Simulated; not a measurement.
# Al(111) + 1 ML N (top) / vacuum / Al(111) under bias, part 2 of 2

Does a monolayer on one electrode make the current depend on the sign of the bias? Case: Al(111) + 1 ML N (top) / vacuum / Al(111).

unnamed code; plane-wave DFT, PBE, PAW files; relaxation of a short slab with its outermost layers held (the session's first sound run).

So far. Step 2 (Relaxation of a short slab): The largest force component on a free atom ends at 0.012 eV/Å, under the tolerance of 0.03, after 5 steps.

## 3. The bias sweep

o

This step: plane-wave DFT, PBE, PAW files; density and current solved under bias between two reservoirs (Landauer), middle relaxed in a short slab, bulk layers laid on.

System of this step: Al(111) + 1 ML N (top) / vacuum / Al(111). The cell holds 28 atoms: 27 Al and 1 N. Its edges and angles: a = 2.862 Å, b = 2.862 Å, c = 79.058 Å, α = 90.0°, β = 90.0°, γ = 120.0°. It derives from Al. Regions: left lead, 15 atoms (14 Al and 1 N); right lead, 13 atoms (13 Al). Vacuum lies along c.

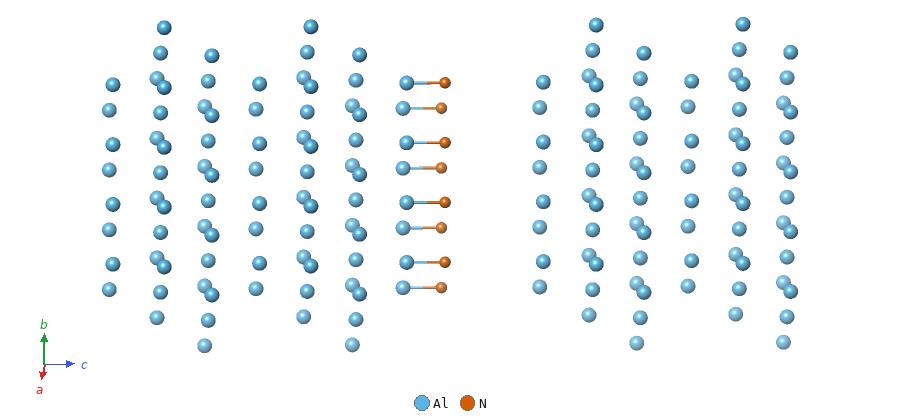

The cell of this step (aluminium blue, nitrogen orange). Drawn is a stretch of 32 Å of the 65 Å that the atoms span along c, seen along the normal of the bc plane, with neighbouring cells across it.

Contents of input.yaml:

```yaml
crystal:
  lattice:
    - [2.862347037, 0.0, 0.0]
    - [-1.4311735185, 2.4788652485, 0.0]
    - [0.0, 0.0, 79.0576455541]
  atoms:
    - { symbol: Al, position: [0.6666666667, 0.3333333333, 0.088542986] }
    - { symbol: Al, position: [0.0, 0.0, 0.1181049158] }
    - { symbol: Al, position: [0.3333333333, 0.6666666667, 0.1476668456] }
    - { symbol: Al, position: [0.6666666667, 0.3333333333, 0.1772287754] }
    - { symbol: Al, position: [0.0, 0.0, 0.2067907052] }
    - { symbol: Al, position: [0.3333333333, 0.6666666667, 0.236352635] }
    - { symbol: Al, position: [0.6666666667, 0.3333333333, 0.2659145648] }
    - { symbol: Al, position: [0.0, 0.0, 0.2954764947] }
    - { symbol: Al, position: [0.3333333333, 0.6666666667, 0.3250384245] }
    - { symbol: Al, position: [0.6666666667, 0.3333333333, 0.3546003543] }
    - { symbol: Al, position: [0.0, 0.0, 0.3841622841] }
    - { symbol: Al, position: [0.3333333333, 0.6666666667, 0.4137242139] }
    - { symbol: Al, position: [0.6666666667, 0.3333333333, 0.4439053432] }
    - { symbol: Al, position: [0.0, 0.0, 0.47308767] }
    - { symbol: "N", position: [0.0, 0.0, 0.4962919101] }
    - { symbol: Al, position: [0.0, 0.0, 0.5557026013] }
    - { symbol: Al, position: [0.3333333333, 0.6666666667, 0.5862757861] }
    - { symbol: Al, position: [0.6666666667, 0.3333333333, 0.6158377159] }
    - { symbol: Al, position: [0.0, 0.0, 0.6453996457] }
    - { symbol: Al, position: [0.3333333333, 0.6666666667, 0.6749615755] }
    - { symbol: Al, position: [0.6666666667, 0.3333333333, 0.7045235053] }
    - { symbol: Al, position: [0.0, 0.0, 0.7340854352] }
    - { symbol: Al, position: [0.3333333333, 0.6666666667, 0.763647365] }
    - { symbol: Al, position: [0.6666666667, 0.3333333333, 0.7932092948] }
    - { symbol: Al, position: [0.0, 0.0, 0.8227712246] }
    - { symbol: Al, position: [0.3333333333, 0.6666666667, 0.8523331544] }
    - { symbol: Al, position: [0.6666666667, 0.3333333333, 0.8818950842] }
    - { symbol: Al, position: [0.0, 0.0, 0.911457014] }
kpoints:
  mp_grid: { grid: [8, 8, 1] }
hamiltonian:
  xc: pbe
scf:
  occupations: { method: fermi_dirac, width: 0.1 }
  max_iter: 80
output:
  current_voltage:
    leads: [[4, 5], [22, 23]]
    bias: [0.5, -0.5, 1.0, -1.0]
    kmesh: [18, 18]
    de: 0.036
    electrode_ends: [14, 15]
  write_potential: true
  write_density: true
  volumetric_format: npy
  elf: true
```

Run with:

```console
$ dft run input.yaml --threads 8 --pin off --max-ram 14336MiB --backend cpu --events-out ev --progress --plain --runs-dir out
```

Numbers of over 12 decimals in the logs are rounded to 6 here.

What it wrote:

```text
[...]
Crystal: 28 atoms, lattice volume = 560.943 Å³
Basis set: ecut = 420 eV, 11029 PW (Γ)
Bands: 71, of which v1, the nominal top of the filled ones, is band 43 counted from 1 (42 counted from 0)
Symmetry: 6 space group operations
[...]
k-points: 10 of 64 (time reversal used)
[...]
SCF iter   1: F=—  HF=-14902.201411 eV  |F-HF|=—  |Δ(HF+E_count)|=         —  Δρ=5.13e-2  dr2=5.08e3  ethr=1.77e-3  ⟨swp⟩=13.1  Hψ=4817  notcnv=0  defer=30
[...]
SCF iter  11: F=-14891.794258 eV  HF=-14891.794258 eV  |F-HF|=1.51e-8  |Δ(HF+E_count)|=   8.86e-9  Δρ=1.02e-6  dr2=1.78e-8  ethr=1.16e-10  ⟨swp⟩=59.0  Hψ=5719  notcnv=0
SCF 1 converged in 11 iterations: F = -14891.794258 eV  dr2 = 1.78e-8
[...]
bias +0 V, iteration  1: dr2 1.66e-1 eV, mean Fermi level 5.5236 eV
bias +0 V, iteration  2: dr2 1.51e-3 eV, mean Fermi level 5.5249 eV
bias +0 V, iteration  3: dr2 5.41e-5 eV, mean Fermi level 5.5251 eV
bias +0 V, iteration  4: dr2 1.47e-5 eV, mean Fermi level 5.5251 eV
bias +0 V, iteration  5: dr2 5.04e-7 eV, mean Fermi level 5.5251 eV
bias +0 V, iteration  6: dr2 1.08e-8 eV, mean Fermi level 5.5251 eV
bias +0.5 V, iteration  1: dr2 2.07e2 eV, mean Fermi level 5.4876 eV
bias +0.5 V, iteration  2: dr2 4.78e0 eV, mean Fermi level 5.5123 eV
bias +0.5 V, iteration  3: dr2 1.19e-2 eV, mean Fermi level 5.5153 eV
bias +0.5 V, iteration  4: dr2 3.33e-4 eV, mean Fermi level 5.5154 eV
bias +0.5 V, iteration  5: dr2 2.34e-5 eV, mean Fermi level 5.5152 eV
bias +0.5 V, iteration  6: dr2 8.24e-6 eV, mean Fermi level 5.5150 eV
bias +0.5 V, iteration  7: dr2 1.26e-6 eV, mean Fermi level 5.5150 eV
bias +0.5 V, iteration  8: dr2 5.29e-8 eV, mean Fermi level 5.5151 eV
bias -0.5 V, iteration  1: dr2 1.18e-3 eV, mean Fermi level 5.5348 eV
bias -0.5 V, iteration  2: dr2 3.37e-5 eV, mean Fermi level 5.5367 eV
bias -0.5 V, iteration  3: dr2 2.20e-6 eV, mean Fermi level 5.5367 eV
bias -0.5 V, iteration  4: dr2 6.67e-7 eV, mean Fermi level 5.5368 eV
bias -0.5 V, iteration  5: dr2 7.09e-8 eV, mean Fermi level 5.5369 eV
bias +1 V, iteration  1: dr2 7.83e-3 eV, mean Fermi level 5.5009 eV
bias +1 V, iteration  2: dr2 3.13e-4 eV, mean Fermi level 5.5027 eV
bias +1 V, iteration  3: dr2 1.37e-4 eV, mean Fermi level 5.5036 eV
bias +1 V, iteration  4: dr2 1.47e-6 eV, mean Fermi level 5.5038 eV
bias +1 V, iteration  5: dr2 6.08e-7 eV, mean Fermi level 5.5040 eV
bias +1 V, iteration  6: dr2 4.40e-8 eV, mean Fermi level 5.5040 eV
bias -1 V, iteration  1: dr2 9.95e-3 eV, mean Fermi level 5.5455 eV
bias -1 V, iteration  2: dr2 2.89e-4 eV, mean Fermi level 5.5470 eV
bias -1 V, iteration  3: dr2 2.49e-5 eV, mean Fermi level 5.5475 eV
bias -1 V, iteration  4: dr2 1.81e-6 eV, mean Fermi level 5.5476 eV
bias -1 V, iteration  5: dr2 5.49e-7 eV, mean Fermi level 5.5477 eV
bias -1 V, iteration  6: dr2 4.09e-8 eV, mean Fermi level 5.5477 eV
transmission: 164 of 1554 steps passed
transmission: 316 of 1554 steps passed
[...]
transmission: 1554 of 1554 steps passed
[...]
SCF converged after 11 iterations
Free energy (F): -14891.794258 eV
[...]
Internal energy: -14891.394607 eV  (E = F + TS)
E sigma→0 (E₀):  -14891.594432 eV
Entropy (-TS):   -0.399650 eV (-14.273 meV/atom)
Fermi energy:    5.521457 eV
[...]
--- Band table (eV; the first three rows and the last of 10) ---
  k-point 0: bands = [... 39 lower, 6.7820, 6.7820, 6.7950, 7.0865, 7.8980, 8.1229, 8.8785, 9.0236, ... 24 higher]
  k-point 1: bands = [... 39 lower, 6.4844, 6.6527, 7.1272, 7.4383, 8.2219, 8.4526, 9.2029, 9.3552, ... 24 higher]
  k-point 2: bands = [... 39 lower, 6.8098, 7.0398, 7.3940, 7.4964, 7.7542, 7.8369, 7.9662, 8.0091, ... 24 higher]
  k-point 9: bands = [... 39 lower, 4.2568, 4.3329, 4.3902, 4.4166, 4.5123, 4.5707, 4.5742, 4.6259, ... 24 higher]
--- Current–voltage curve ---
  leads      : [4, 5] from 7.00 to 32.71 and [22, 23] from 46.35 to 72.06 Å, reservoirs outside 23.36 and 55.70
  electrodes : end at 39.24 and 43.93 Å
  density    : 118 bands, filled at a thermal energy of 1.000e-1 eV; current at 300 K
  bias (V)   current (A)   every other point   every other energy   edges, levels   drop (V)   electrons moved   misfit (meV)   iterations
        +0      0.0000e0            0.0000e0             0.0000e0        0.0000e0     +0.000            0.00e0           21.4   6
      +0.5     3.0326e-7           2.9090e-7            3.0334e-7      2.1188e-11     +0.496           7.18e-3           18.8   8
      -0.5    -2.0572e-7          -2.4247e-7           -2.0328e-7      1.9557e-10     -0.497          -7.24e-3           21.5   5
        +1     8.0843e-7           8.1283e-7            8.0829e-7      3.5268e-10     +0.992           1.43e-2           17.5   6
        -1    -3.1278e-7          -3.1493e-7           -3.1264e-7      2.8833e-10     -0.995          -1.45e-2           21.7   6
  At 0 V the conductance is 4.7871e-7 S, 6.7469e12 S/m².
```

Elapsed: 3.4 min, on 8 threads of Arm Neoverse V1, shared host; peak memory 2.8 GiB; 23 min of CPU time.

This step gave:

| Item | Value |
| --- | --- |
| free energy | -14891.7943 eV |
| energy at zero smearing | -14891.5944 eV |
| Fermi energy | 5.521 eV |
| conductance at 0 V | 6.75e12 S/m² |
| conductance at 0 V per cell | 0.006178 G₀ |
| current at 0.5 V | 3.03e-7 A |
| voltage drop at 0.5 V | 0.4963 V |
| current at -0.5 V | -2.06e-7 A |
| voltage drop at -0.5 V | -0.4974 V |
| current at 1 V | 8.08e-7 A |
| voltage drop at 1 V | 0.9917 V |
| current at -1 V | -3.13e-7 A |
| voltage drop at -1 V | -0.9955 V |
| cell area | 7.095 Å² |
| I/V at the lowest positive bias, per cell | 0.007828 G₀ |

Cell area 7.095 Å². Current through one cell, I against bias:

```csv
bias (V),"current through one cell, I (μA)"
-1.000,-0.313
-0.500,-0.206
0.000,0
0.500,0.303
1.000,0.808
```

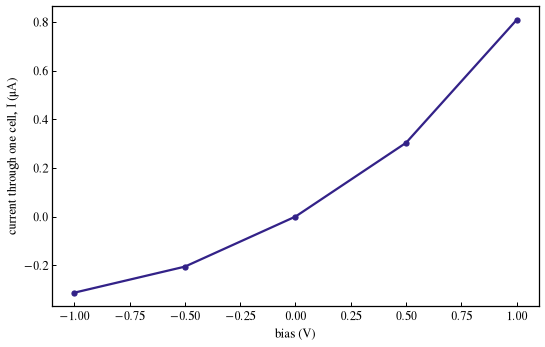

Current through one cell, I, plotted against bias.

Curves for up to five of the biases; the window between the two Fermi levels is ±V/2. The transmission per spin, zone mean by energy, zero at the mean Fermi level; read off at these points:

| energy (eV) | 0 V | 0.5 V | -0.5 V | 1 V | -1 V |
| --- | --- | --- | --- | --- | --- |
| -0.60 | - | - | - | 0.0164 | 0.00508 |
| -0.40 | - | 0.0102 | 0.00608 | 0.0129 | 0.00453 |
| -0.20 | 0.00631 | 0.00846 | 0.00770 | 0.0115 | 0.00447 |
| 0.00 | 0.00608 | 0.00728 | 0.00477 | 0.0102 | 0.00389 |
| 0.07 | 0.00584 | 0.00836 | 0.00430 | 0.00907 | 0.00391 |
| 0.14 | 0.00611 | 0.00703 | 0.00404 | 0.00851 | 0.00385 |
| 0.20 | 0.00655 | 0.00695 | 0.00405 | 0.00860 | 0.00406 |
| 0.40 | - | 0.00619 | 0.00429 | 0.00807 | 0.00312 |
| 0.47 | - | 0.00757 | 0.00398 | 0.00783 | 0.00333 |
| 0.60 | - | - | - | 0.00709 | 0.00350 |

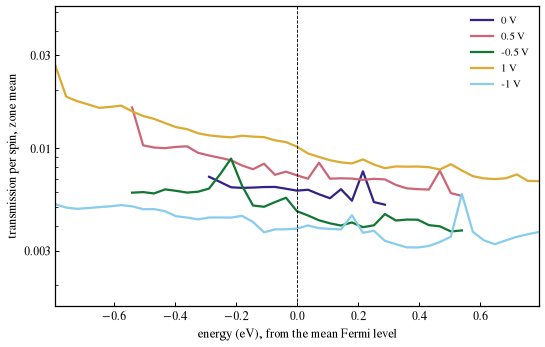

Transmission per spin, zone mean, plotted against energy.

Table of open channels of the leads at 0 V, zone mean by energy, zero at the Fermi level:

```csv
energy (eV),channels left,channels right
-0.288,1.28,1.28
-0.252,1.28,1.28
-0.216,1.28,1.28
-0.180,1.28,1.28
-0.144,1.35,1.35
-0.108,1.35,1.32
-0.072,1.32,1.32
-0.036,1.32,1.32
0.000,1.34,1.34
0.036,1.37,1.37
0.072,1.37,1.37
0.108,1.37,1.37
0.144,1.37,1.37
0.180,1.30,1.30
0.216,1.34,1.37
0.252,1.37,1.37
0.288,1.41,1.41
```

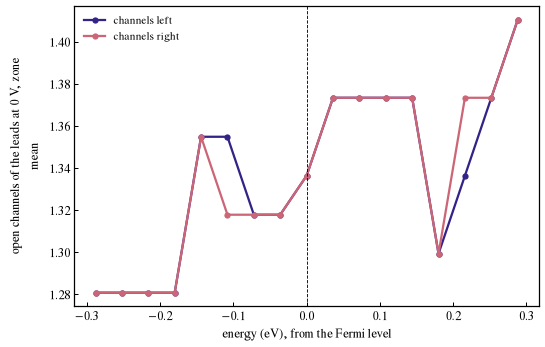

Open channels of the leads at 0 V, zone mean, plotted against energy.

Hartree potential energy less that at 0 V, planar mean against z:

```
z (Å)  0.5 V (eV)  -0.5 V (eV)  1 V (eV)  -1 V (eV)
   10       0.240       -0.236     0.479     -0.476
   20       0.239       -0.234     0.476     -0.469
   30       0.239       -0.238     0.476     -0.477
   40       0.188       -0.186     0.374     -0.372
   50      -0.259        0.261    -0.518      0.522
   60      -0.258        0.262    -0.517      0.522
   70      -0.258        0.262    -0.518      0.523
```

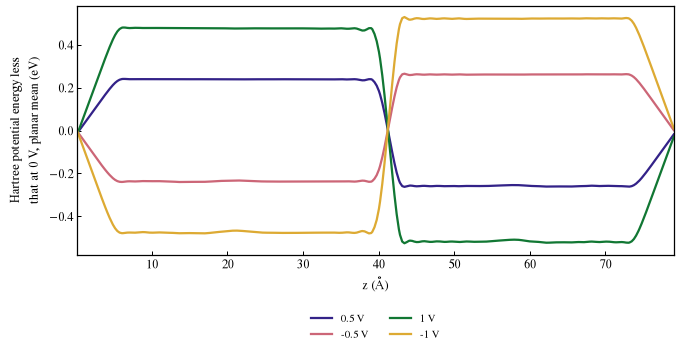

Hartree potential energy less that at 0 V, planar mean, plotted against z.

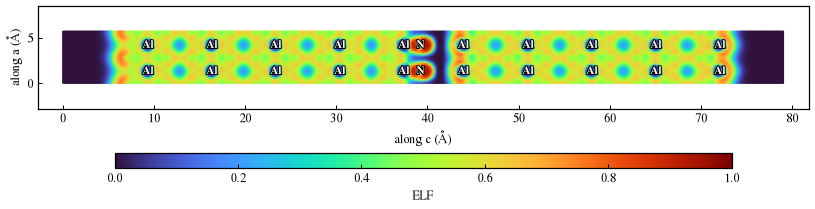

ELF in the ca plane at fractional y = 1.000, with atoms of Al and N within 0.2 Å of it. It is the smooth field of the valence electrons, not physical close to the nuclei. The map starts off the cell's origin, so that atoms lie inside it.

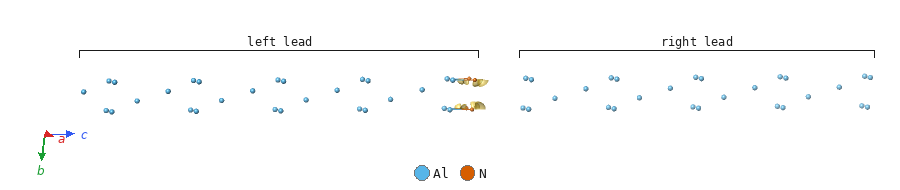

Surface of ELF = 0.85.

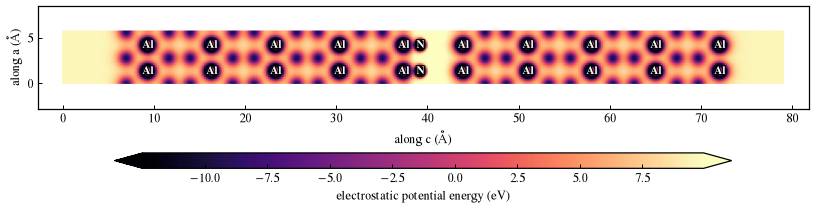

Electrostatic potential energy in the ca plane at fractional y = 1.000, with atoms of Al and N within 0.2 Å of it. With pseudopotentials it is smooth inside the atoms' cores, unlike the true potential. The map starts off the cell's origin, so that atoms lie inside it.

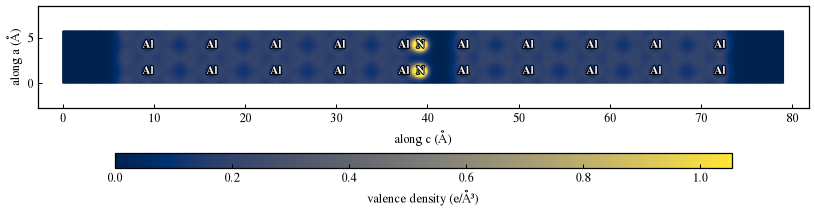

Valence density in the ca plane at fractional y = 1.000, with atoms of Al and N within 0.2 Å of it. It is the smooth field of the valence electrons, not physical close to the nuclei. The map starts off the cell's origin, so that atoms lie inside it.

The biased cycles converged, and the potential of a lead differs from one period to the next by at most 22 meV, within some hundredths of an eV as wanted.

By hand: at 1 V the transmission averages 0.0102 per spin between −V/2 and V/2, so I ≈ G0 T V = 7.748×10⁻⁵ S × 0.0102 × 1 V = 7.9e-7 A, against 8.1e-7 A from the program's sum.

## 4. Differences of the sweep

e

This step: plane-wave DFT, PBE, PAW files; density and current solved under bias between two reservoirs (Landauer), differences of the sweep.

Table of dI/dV by differences by bias:

```csv
bias (V),dI/dV by differences (G0 a cell)
-0.750,0.00276
-0.250,0.00531
0.250,0.00783
0.750,0.0130
```

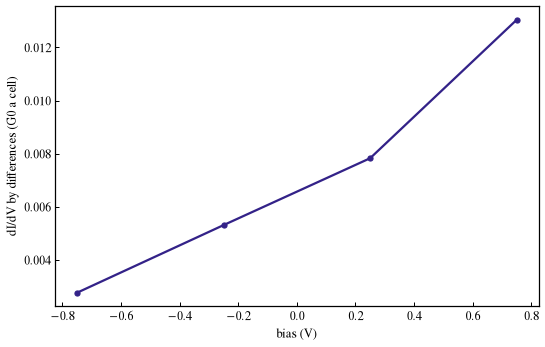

dI/dV by differences, plotted against bias.

Rectification, by row:

```
|V| (V)  I(+V) / |I(-V)|
    0.5            1.474
      1            2.585
```

## 5. What came out

```
conductance at 0 V        : 6.7e12 S/m²
current density at -1 V   : -4.41e12 A/m²
current density at -0.5 V : -2.90e12 A/m²
current density at 0.5 V  : 4.27e12 A/m²
current density at 1 V    : 1.14e13 A/m²
voltage drop at 1 V       : 0.992 V
```

What this shows: The junction passes 1.1e13 A/m² at 1 V and has a conductance of 6.7e12 S/m² at 0 V. With 0.0062 G0 per surface cell the junction is in the tunnelling regime. 99.2 % of the bias falls between the cuts in the two leads at 1 V, the rest at the reservoirs. From 0.5 to 1 V in size, I/V changes by a factor of 1.3 on the positive branch (superlinear) and 0.76 on the negative one (sublinear). The conductance at 0 V is 0.79 times I/V at 0.5 V: the 0 V transmission averaged over ±0.25 eV is 0.0062; the step from there to 0.0078 is the change of the transmission under bias. At ±1 V the current is 2.6 times larger when the lower lead has the higher Fermi level, and the half mesh gives the same sense (2.6). On every other k-point the current differs by up to 18 % (at -0.5 V), so the mesh isn't converged. After relaxation the N layer stands 1.8 Å over the lower face and 4.7 Å under the upper one. A full monolayer in a 1×1 cell is an idealisation; many of these adsorbates order at lower coverage.

[Logs are printed without paths, hosts, clocks, repeated set-up lines and the standing remarks that a program may print on its own settings, such as how far it seeks lower states.]

[Hosts, paths, dates, database ids (printed as entryN), source tags and the programs' standing remarks are cut or masked in the printed files.]
